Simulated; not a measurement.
# C₃H₉N: geometry at several levels

Wanted for C₃H₉N: geometry at several levels.

Program: an electronic-structure code. Level of theory: the levels named in each step. These are calculated values, not measurements.

### Step 1. The structure to begin with

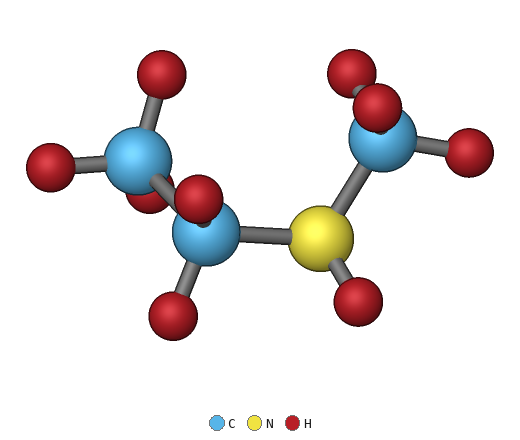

The starting structure, seen from a chosen angle (carbon blue, nitrogen yellow, hydrogen red).

Coordinates:

```xyz
13

C     1.5940    0.4383    0.0854
C     0.5978   -0.7009   -0.1050
N    -0.7073   -0.3600    0.4370
C    -1.4396    0.5996   -0.3644
H     1.3363    1.2924   -0.5344
H     2.5923    0.1062   -0.1881
H     1.5962    0.7517    1.1255
H     0.9568   -1.5788    0.4383
H     0.5452   -0.9627   -1.1779
H    -1.2598   -1.2073    0.5276
H    -0.9389    1.5654   -0.3123
H    -1.5224    0.3076   -1.4236
H    -2.4408    0.7125    0.0465
```

### Step 2. A rough first relaxation, PBE-D4/def2-SVP

input.yaml reads:

```yaml
crystal:
  periodic: [false, false, false]
  atoms:
    - { symbol: C, position_ang: [1.59401, 0.43828, 0.08538] }
    - { symbol: C, position_ang: [0.59779, -0.70087, -0.10497] }
    - { symbol: "N", position_ang: [-0.70728, -0.36001, 0.43705] }
    - { symbol: C, position_ang: [-1.43956, 0.59959, -0.36435] }
    - { symbol: H, position_ang: [1.33629, 1.29243, -0.53436] }
    - { symbol: H, position_ang: [2.59229, 0.10624, -0.18807] }
    - { symbol: H, position_ang: [1.59622, 0.75165, 1.12553] }
    - { symbol: H, position_ang: [0.95684, -1.5788, 0.43829] }
    - { symbol: H, position_ang: [0.54519, -0.96275, -1.17791] }
    - { symbol: H, position_ang: [-1.25978, -1.20726, 0.52762] }
    - { symbol: H, position_ang: [-0.93893, 1.56536, -0.3123] }
    - { symbol: H, position_ang: [-1.52238, 0.3076, -1.42359] }
    - { symbol: H, position_ang: [-2.44083, 0.71252, 0.04653] }
basis:
  gaussian: { orbitals: def2-SVP }
hamiltonian:
  xc: pbe
  dispersion: d4
relax:
  f_tol: 0.03
  max_steps: 200
```

On the command line:

```console
> dft run input.yaml --threads 4 --pin off --max-ram 10240MiB --backend cpu --events-out ev --progress --plain --runs-dir out
```

The log of the run, cut to the lines that bear on the results:

```text
Warning: RAYON_NUM_THREADS=4 ignored (pool sized by the plan → 4); use --threads N
[...]
Functional definition: PBE
[...]
1168 factors; their error is unknown
[...]
mean field -4737.52466123 eV, -174.1008200905 hartree, gradient 4.5e-5 eV, S^2 0.000000; 0 other end points of the search recorded, 0 dependent functions left out
[...]
reference -4737.52469282 eV, -174.1008212515 hartree; 17, 17 occupied and 84, 84 virtual orbitals, 1168 factors
relax step   1: F+E_penalty+E_count = -4737.72662424 eV  Δ(F+E_penalty+E_count) = +0.000e0 eV  max|allowed force component| = 7.105e-1 eV/Å  Δτ_max = 0.0000 Å  (28 SCF iters, accepted)
[...]
relax step   4: F+E_penalty+E_count = -4737.80234327 eV  Δ(F+E_penalty+E_count) = -3.487e-4 eV  max|allowed force component| = 3.336e-2 eV/Å  Δτ_max = 0.0127 Å  (29 SCF iters, accepted)
[...]
relax step   5: F+E_penalty+E_count = -4737.80255956 eV  Δ(F+E_penalty+E_count) = -2.163e-4 eV  max|allowed force component| = 9.434e-3 eV/Å  Δτ_max = 0.0187 Å  (29 SCF iters, accepted)
1168 factors; their error is unknown
[...]
mean field -4737.60278377 eV, -174.1036910411 hartree, gradient 2.7e-5 eV, S^2 0.000000; 1 other end points of the search recorded, 0 dependent functions left out
[...]
reference -4737.60281564 eV, -174.1036922121 hartree; 17, 17 occupied and 84, 84 virtual orbitals, 1168 factors
Total energy: -4737.80259143 eV, -174.1110338370 hartree
Atom 0 at     1.621282     0.428165     0.097375 Å, force     0.003400     0.002227     0.002355 eV/Å
Atom 1 at     0.599810    -0.693896    -0.091740 Å, force    -0.001024    -0.000182    -0.000337 eV/Å
Atom 2 at    -0.716785    -0.351033     0.434338 Å, force    -0.000100    -0.009434    -0.002355 eV/Å
Atom 3 at    -1.467629     0.591173    -0.375912 Å, force    -0.001466     0.001506     0.003280 eV/Å
Atom 4 at     1.354452     1.333887    -0.484798 Å, force    -0.001115    -0.000013     0.000637 eV/Å
Atom 5 at     2.626912     0.106223    -0.240637 Å, force     0.001127     0.001394    -0.000848 eV/Å
Atom 6 at     1.681370     0.718820     1.165732 Å, force     0.001985    -0.002427    -0.000744 eV/Å
Atom 7 at     0.952614    -1.596349     0.451911 Å, force    -0.000578     0.003622     0.000062 eV/Å
Atom 8 at     0.570488    -0.976964    -1.181014 Å, force    -0.001117    -0.001299     0.001884 eV/Å
Atom 9 at    -1.265070    -1.209362     0.552605 Å, force    -0.000771     0.004068    -0.001401 eV/Å
Atom 10 at    -0.990913     1.593760    -0.353199 Å, force    -0.001267     0.000445    -0.002013 eV/Å
Atom 11 at    -1.568068     0.304728    -1.458229 Å, force     0.000295    -0.001789     0.000132 eV/Å
Atom 12 at    -2.488593     0.714828     0.038419 Å, force     0.000631     0.001882    -0.000651 eV/Å
Dipole moment:    -0.069121    -0.121816    -0.108458 e Å
```

It took 11 s on 4 threads of Intel Xeon at 2.50GHz (Skylake/Cascade Lake), shared host; peak memory 0.21 GiB.

The steps of the relaxation:

| step | E - E(step 1) (eV) | largest force component (eV/Å) |
| --- | --- | --- |
| 1 | 0.0000 | 0.7105 |
| 2 | -0.0683 | 0.2473 |
| 3 | -0.0754 | 0.0652 |
| 4 | -0.0757 | 0.0334 |
| 5 | -0.0759 | 0.0094 |

Step 1 is the start.

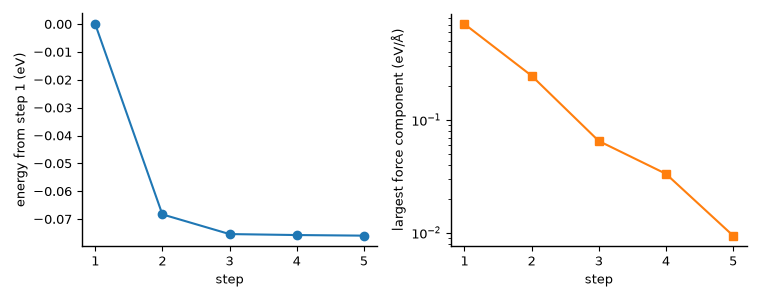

Energy and largest force along the relaxation.

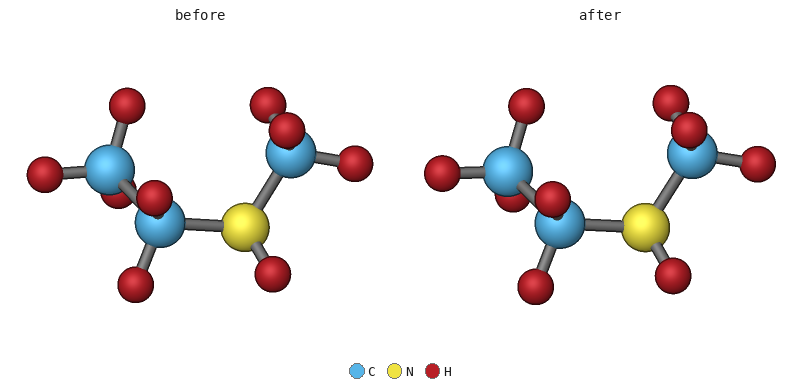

The structure before (left) and after (right) the relaxation, drawn at the same scale.

Before: Bond lengths: C1–C2 1.525 Å, C2–N3 1.454 Å, N3–C4 1.449 Å, C1–H5 1.086 Å, C1–H6 1.087 Å, C1–H7 1.086 Å, C2–H8 1.093 Å, C2–H9 1.106 Å, N3–H10 1.016 Å, C4–H11 1.089 Å, C4–H12 1.102 Å, C4–H13 1.088 Å. Angles (14 of 21 angles, heavy atoms first): C1–C2–N3 111.4°, C2–N3–C4 113.8°, C1–C2–H8 108.9°, C1–C2–H9 109.2°, N3–C2–H8 107.3°, N3–C2–H9 112.0°, C2–C1–H5 111.2°, C2–C1–H6 109.9°, C2–C1–H7 109.6°, C2–N3–H10 109.0°, C4–N3–H10 109.1°, N3–C4–H11 109.2°, N3–C4–H12 113.2°, N3–C4–H13 109.0°.

After: Bond lengths: C1–C2 1.529 Å, C2–N3 1.459 Å, N3–C4 1.452 Å, C1–H5 1.109 Å, C1–H6 1.109 Å, C1–H7 1.109 Å, C2–H8 1.111 Å, C2–H9 1.126 Å, N3–H10 1.025 Å, C4–H11 1.110 Å, C4–H12 1.124 Å, C4–H13 1.109 Å. Angles (14 of 21 angles, heavy atoms first): C1–C2–N3 112.7°, C2–N3–C4 114.7°, C1–C2–H8 108.9°, C1–C2–H9 108.8°, N3–C2–H8 107.5°, N3–C2–H9 112.6°, C2–C1–H5 111.9°, C2–C1–H6 110.8°, C2–C1–H7 110.3°, C2–N3–H10 109.1°, C4–N3–H10 109.3°, N3–C4–H11 110.6°, N3–C4–H12 114.7°, N3–C4–H13 109.9°.

### Step 3. Relaxation, HF/STO-3G

input.yaml reads:

```yaml
crystal:
  periodic: [false, false, false]
  atoms:
    - { symbol: C, position_ang: [1.62128177, 0.42816533, 0.09737496] }
    - { symbol: C, position_ang: [0.59981046, -0.69389585, -0.09174033] }
    - { symbol: "N", position_ang: [-0.71678482, -0.35103345, 0.43433803] }
    - { symbol: C, position_ang: [-1.46762894, 0.59117292, -0.375912] }
    - { symbol: H, position_ang: [1.35445241, 1.33388739, -0.48479818] }
    - { symbol: H, position_ang: [2.62691249, 0.10622287, -0.24063679] }
    - { symbol: H, position_ang: [1.68136954, 0.71881998, 1.16573228] }
    - { symbol: H, position_ang: [0.95261377, -1.59634942, 0.45191147] }
    - { symbol: H, position_ang: [0.57048845, -0.97696431, -1.18101414] }
    - { symbol: H, position_ang: [-1.2650705, -1.20936186, 0.55260457] }
    - { symbol: H, position_ang: [-0.99091323, 1.5937599, -0.35319935] }
    - { symbol: H, position_ang: [-1.56806817, 0.30472843, -1.45822934] }
    - { symbol: H, position_ang: [-2.48859324, 0.71482808, 0.03841883] }
basis:
  gaussian: { orbitals: STO-3G }
hamiltonian:
  xc: hf
relax:
  f_tol: 0.004
  max_steps: 150
```

On the command line:

```console
> dft run input.yaml --threads 4 --pin off --max-ram 10240MiB --backend cpu --events-out ev --progress --plain --runs-dir out
```

The log of the run, cut to the lines that bear on the results:

```text
Warning: RAYON_NUM_THREADS=4 ignored (pool sized by the plan → 4); use --threads N
[...]
Functional definition: HF
[...]
444 factors; integrals over basis functions are off by at most 1.3e-5 eV
[...]
mean field -4658.23360111 eV, -171.1869273767 hartree, gradient 4.8e-5 eV, S^2 0.000000; 0 other end points of the search recorded, 0 dependent functions left out
[...]
reference -4658.23360111 eV, -171.1869273767 hartree; 17, 17 occupied and 12, 12 virtual orbitals, 444 factors
relax step   1: F+E_penalty+E_count = -4658.23360111 eV  Δ(F+E_penalty+E_count) = +0.000e0 eV  max|allowed force component| = 1.766e0 eV/Å  Δτ_max = 0.0000 Å  (24 SCF iters, accepted)
[...]
relax step   7: F+E_penalty+E_count = -4658.39178305 eV  Δ(F+E_penalty+E_count) = -1.954e-5 eV  max|allowed force component| = 4.461e-3 eV/Å  Δτ_max = 0.0069 Å  (23 SCF iters, accepted)
[...]
Atom 3 at    -1.472003     0.608114    -0.374589 Å, force     0.000524    -0.000279     0.000323 eV/Å
Atom 4 at     1.356850     1.310496    -0.494850 Å, force    -0.000257    -0.000400    -0.000108 eV/Å
Atom 5 at     2.612763     0.109447    -0.226674 Å, force     0.000179     0.000225     0.000090 eV/Å
Atom 6 at     1.681901     0.731595     1.136848 Å, force    -0.000423    -0.000032    -0.000006 eV/Å
Atom 7 at     0.963403    -1.581833     0.445570 Å, force    -0.000145     0.000076     0.000145 eV/Å
Atom 8 at     0.545153    -0.966348    -1.151684 Å, force    -0.000146    -0.000166    -0.000226 eV/Å
Atom 9 at    -1.277434    -1.228063     0.483087 Å, force    -0.000050    -0.000304    -0.000195 eV/Å
Atom 10 at    -0.984153     1.580121    -0.348670 Å, force    -0.000304     0.000820     0.000150 eV/Å
Atom 11 at    -1.549361     0.291720    -1.418472 Å, force     0.000168     0.000006     0.000230 eV/Å
Atom 12 at    -2.477693     0.723445     0.025705 Å, force     0.000285    -0.000266    -0.000073 eV/Å
Dipole moment:    -0.025646    -0.113022    -0.245699 e Å
```

Wall time 5 s (4 threads of Intel Xeon at 2.50GHz (Skylake/Cascade Lake), shared host); peak memory 0.1 GiB.

Relaxation path:

```csv
step,energy from step 1 (eV),largest force component (eV/Å)
1,0.0000,1.7661
2,-0.1461,0.6175
3,-0.1570,0.0851
4,-0.1579,0.0470
5,-0.1581,0.0084
6,-0.1582,0.0039
7,-0.1582,0.0045
8,-0.1582,0.0008
```

Step 1 is the start.

Before: Bond lengths: C1–C2 1.529 Å, C2–N3 1.459 Å, N3–C4 1.452 Å, C1–H5 1.109 Å, C1–H6 1.109 Å, C1–H7 1.109 Å, C2–H8 1.111 Å, C2–H9 1.126 Å, N3–H10 1.025 Å, C4–H11 1.110 Å, C4–H12 1.124 Å, C4–H13 1.109 Å. Angles (14 of 21 angles, heavy atoms first): C1–C2–N3 112.7°, C2–N3–C4 114.7°, C1–C2–H8 108.9°, C1–C2–H9 108.8°, N3–C2–H8 107.5°, N3–C2–H9 112.6°, C2–C1–H5 111.9°, C2–C1–H6 110.8°, C2–C1–H7 110.3°, C2–N3–H10 109.1°, C4–N3–H10 109.3°, N3–C4–H11 110.6°, N3–C4–H12 114.7°, N3–C4–H13 109.9°.

After: Bond lengths: C1–C2 1.542 Å, C2–N3 1.490 Å, N3–C4 1.485 Å, C1–H5 1.085 Å, C1–H6 1.086 Å, C1–H7 1.085 Å, C2–H8 1.091 Å, C2–H9 1.096 Å, N3–H10 1.034 Å, C4–H11 1.088 Å, C4–H12 1.094 Å, C4–H13 1.089 Å. Angles (14 of 21 angles, heavy atoms first): C1–C2–N3 112.0°, C2–N3–C4 112.5°, C1–C2–H8 108.9°, C1–C2–H9 109.4°, N3–C2–H8 107.0°, N3–C2–H9 111.9°, C2–C1–H5 111.3°, C2–C1–H6 109.9°, C2–C1–H7 110.2°, C2–N3–H10 106.4°, C4–N3–H10 106.5°, N3–C4–H11 109.9°, N3–C4–H12 113.3°, N3–C4–H13 108.8°.

[end of part 1 of 2]
